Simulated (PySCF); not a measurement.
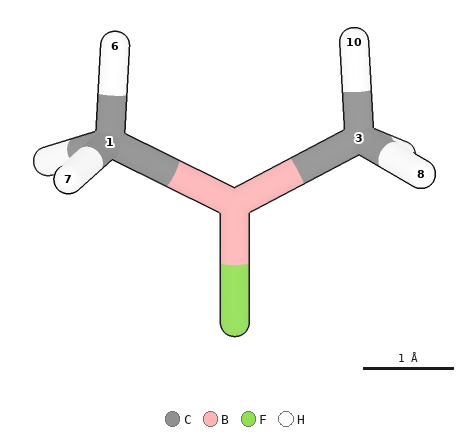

Figure 1. The input geometry (stick view, seen on its broad side; atoms are numbered from 1 in the order of the input). Bond lengths as drawn: B–C 1.58 Å, B–F 1.33 Å and C–H 1.09 Å.

Excited-state calculation of C₂H₆BF

C₂H₆BF, SMILES CB(C)F, computed with TDDFT PBE0/def2-SVPD, vertical, gas phase, core orbitals frozen in the response (PySCF 2.14.0).

The geometry comes from this level: GFN2-xTB.

### The input
```
{"job": {"kind": "uv", "xc": "PBE0", "basis": "def2-SVPD", "nstates": 6, "ntriplets": 2}, "charge": 0, "multiplicity": 1}
C     -1.380092     0.203487    -0.250754
B     -0.051885    -0.361486     0.389510
C      1.417671     0.043421    -0.020997
F     -0.182096    -1.257226     1.361856
H     -1.979835    -0.609223    -0.658332
H     -1.213107     0.927869    -1.041358
H     -1.997664     0.673848     0.513311
H      1.952993     0.442599     0.839325
H      1.976901    -0.836201    -0.336514
H      1.465997     0.777565    -0.818575
```

The first line tells a small driver script what to run in PySCF; the rest is the geometry in Å.

Machine: 1 CPU thread, shared host.

Command:
```bash
OMP_NUM_THREADS=1 python <driver script> task.json out
```

### Output
```
coarse grid: 8064 points
cycle   1  E = -204.1317202338  dE =  1.460e-01  |g| = 5.256e-01  |ddm| = 3.778e+00
cycle   2  E = -204.1101910311  dE =  2.153e-02  |g| = 6.556e-01  |ddm| = 1.075e+00
cycle   3  E = -204.1904981548  dE = -8.031e-02  |g| = 8.014e-02  |ddm| = 5.346e-01
cycle   4  E = -204.1917139676  dE = -1.216e-03  |g| = 1.447e-02  |ddm| = 7.775e-02
cycle   5  E = -204.1917602425  dE = -4.627e-05  |g| = 1.407e-03  |ddm| = 1.409e-02
cycle   6  E = -204.1917605964  dE = -3.539e-07  |g| = 2.444e-04  |ddm| = 1.876e-03
final grid: 77464 points
cycle   7  E = -204.2175914583  dE = -2.769e-05  |g| = 6.286e-03  |ddm| = 5.855e-02
cycle   8  E = -204.2175905516  dE =  9.067e-07  |g| = 6.573e-03  |ddm| = 1.320e-02
cycle   9  E = -204.2176016091  dE = -1.106e-05  |g| = 2.533e-04  |ddm| = 6.480e-03
cycle  10  E = -204.2176016166  dE = -7.483e-09  |g| = 1.572e-04  |ddm| = 3.213e-04
cycle  11  E = -204.2176016205  dE = -3.892e-09  |g| = 1.637e-05  |ddm| = 1.155e-04
cycle  12  E = -204.2176016206  dE = -7.338e-11  |g| = 3.061e-06  |ddm| = 2.571e-05
```

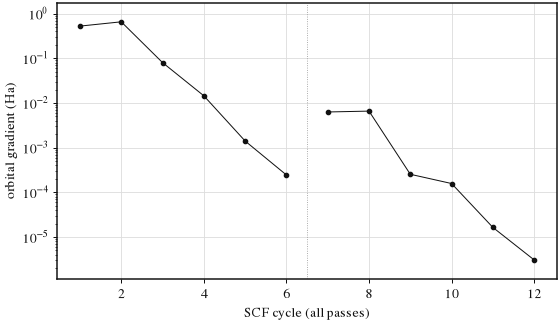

Figure 2. Convergence of the self-consistent field: orbital gradient against the SCF cycle. The dotted line marks the change from a coarse to the final integration grid. The first 6 cycles use a coarse grid, the final grid takes over at cycle 7, and the field converges after 12 cycles in all.

```
converged SCF energy = -204.2176016206

Static polarisability (au): isotropic 39.728, principal 34.619 38.920 45.645

Singlet excitations
state   eV       nm        f      main configurations
  1   6.6487    186.5   0.00000   H->L 0.99
  2   7.9482    156.0   0.06711   H->L+1 0.99
  3   8.9874    138.0   0.00000   H-1->L 0.99
  4   9.0884    136.4   0.00266   H-2->L 0.99
  5   9.2755    133.7   0.00085   H->L+2 0.97
  6   9.5644    129.6   0.00227   H->L+3 0.97

Triplet excitations (Tamm-Dancoff, eV): 6.0589 7.7813
```

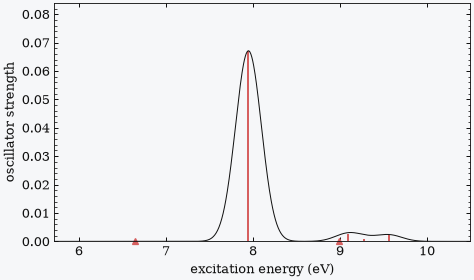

Figure 3. Computed excitations as sticks (degenerate states added up, dark ones marked on the axis), with a Gaussian envelope of 0.35 eV full width at half maximum, scaled to the tallest. Of the 6 states the lowest lies at 6.65 eV (f = 0.000); the strongest line is at 7.95 eV, or 156 nm (f = 0.067).

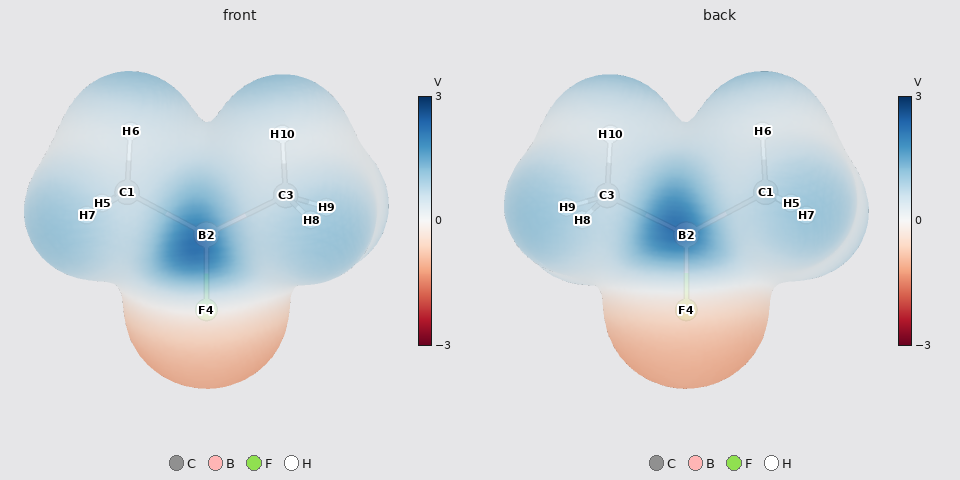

Figure 4. The electrostatic potential painted on the density surface at 0.004 e/bohr³, seen at a tilt and from behind; red is negative and blue positive. Its dipole moment is 1.24 D.

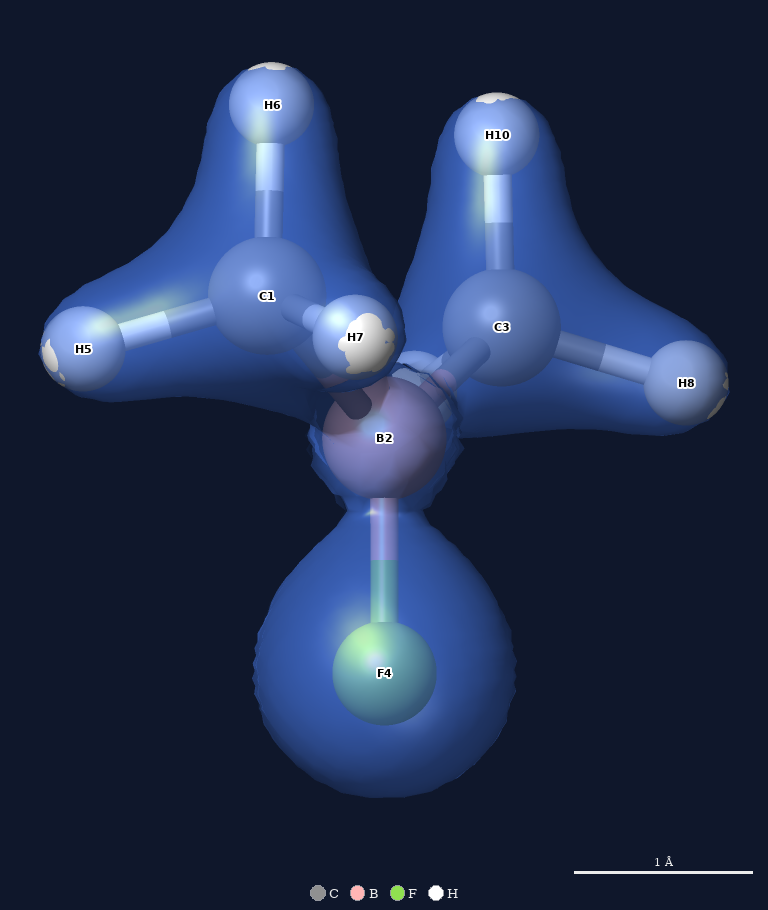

Figure 5. Isosurface of the total electron density at 1 e/Å³ (blue), seen at an oblique angle. At this value the surface is in one piece. On the grid the lowest density along these lines, outside the cores, is 1.4 e/Å³ (B–F, 1.33 Å), 1.3 e/Å³ (C–B, 1.58 Å) and 1.8 e/Å³ (C–H, 1.09 Å).

### Summary

```tsv
quantity	value
outcome	converged
total energy	−204.217602 hartree
HOMO	−8.70 eV
LUMO	−0.09 eV
dipole moment	1.24 D
mean polarisability	39.73 a.u.
lowest singlet excitation	6.65 eV
wall time	8.2 s
peak memory	0.55 GiB
```

Hardware used: one thread of Arm Neoverse V2. The machine was shared with other jobs.
